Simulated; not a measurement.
C₃NaSe (doublet)

```xyz
5

C    -1.9611   -1.8725   -1.2820
C    -1.4016   -1.2664   -0.3004
C    -0.6731   -0.8333    0.7230
Na   -0.0245   -3.2765   -0.3929
Se    0.6914   -1.2601    1.7540
```

Geometry: B3LYP-D3(BJ)/def2-SVP.

Level of theory: isolated molecule in a Gaussian basis; Kohn-Sham density functional theory, functional PBE0.

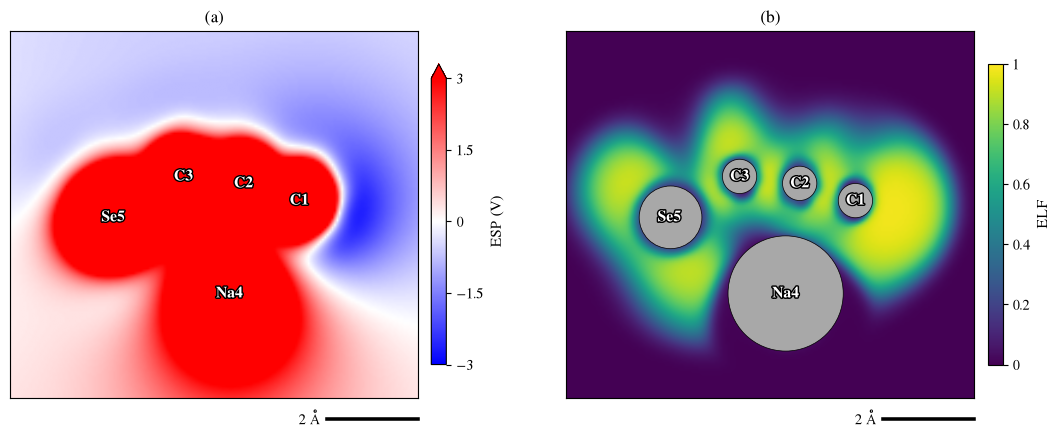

Figure 1. (a) molecular electrostatic potential; (b) electron localisation function on the molecular plane. Grey discs cover the atomic cores in the ELF map.

> Interpret the plot.

- The plane passes through C, Na and Se nuclei.
- C–C (1.28 Å): the ELF peaks at about 0.90 between the atoms; a multiple bond.
- C–Se (1.76 Å): the ELF peaks at about 0.85 between the atoms, as expected for a covalent bond.
- C–Na (2.44 Å): the ELF peaks at about 0.70 in the valence shell of C, 0.7 Å from its nucleus, and is about 0.20 at the midpoint.
- Na–Se (3.03 Å): the ELF peaks at about 0.70 in the valence shell of Se, 1.1 Å from its nucleus, and falls to about 0 next to Na; a largely ionic contact.
- C–C (1.33 Å): the ELF peaks at about 0.90 between the atoms: a multiple bond.
- In this plane, outside the dense part of the molecule, the potential is most negative (−2.6 V) near C1.

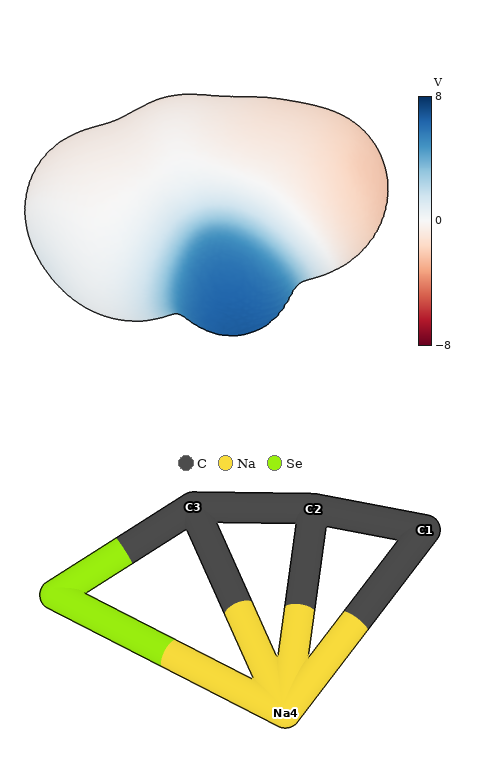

Figure 2. The molecular electrostatic potential painted on the density surface at 0.002 e/bohr³, seen at a tilt; red is negative and blue positive. The bare structure is drawn below in the same view.

> Where is the surface potential most negative and most positive?

The most negative region (about −2.1 V) lies over C1, the most positive (about +6.5 V) over Na4.

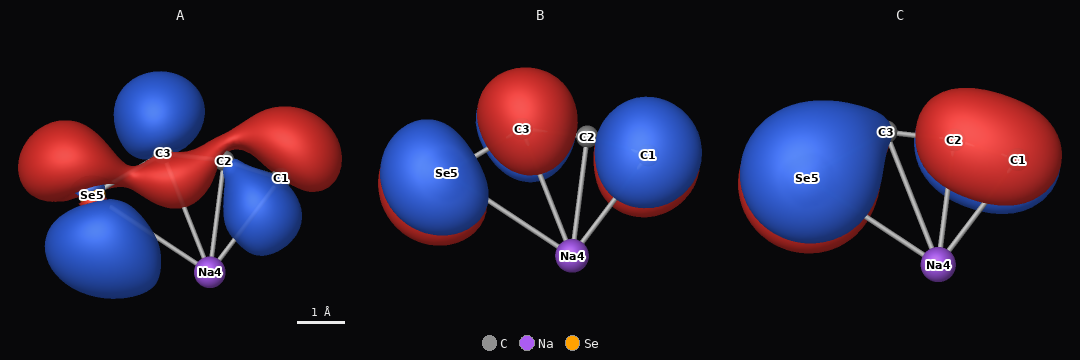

Figure 3. Three frontier orbitals at ±0.08 Å⁻³ᐟ² (red and blue are the two phases), in no order.

> Order the three orbitals by energy and name them. All are α orbitals.

C is the HOMO−1 (α) (−7.12 eV). It lies mainly on Se5 (about 50 %), C1 (about 20 %), C2 (about 20 %) and C3 (about 5 %); it changes sign across the molecular plane (π type); π-bonding across C1–C2. A is the HOMO (α) (−5.47 eV). By Hirshfeld shares it lies mainly on Se5 (about 35 %), C3 (about 30 %), C1 (about 20 %) and C2 (about 10 %); it is symmetric in the molecular plane (an in-plane orbital: σ, lone-pair or in-plane π type). B is the LUMO (α) (−2.73 eV). It lies mainly on C3 (about 30 %), C1 (about 30 %), Se5 (about 30 %) and C2 (about 10 %); it changes sign across the molecular plane (π type); π-bonding across C1–C2; π-antibonding (a node) across C2–C3 and C3–Se5.

> What is the gap between the highest occupied and lowest empty α orbitals?

2.74 eV between the orbital energies.

Time and hardware: the run behind this (5 atoms in its input) took 18 s (wall time) on 2 threads of Arm Neoverse V2. The command was `dft run input.yaml --threads 2 --pin off --max-ram 4350MiB --events-out events.jsonl --progress --plain --runs-dir runs`. The host was shared with other jobs. The program was a development build.
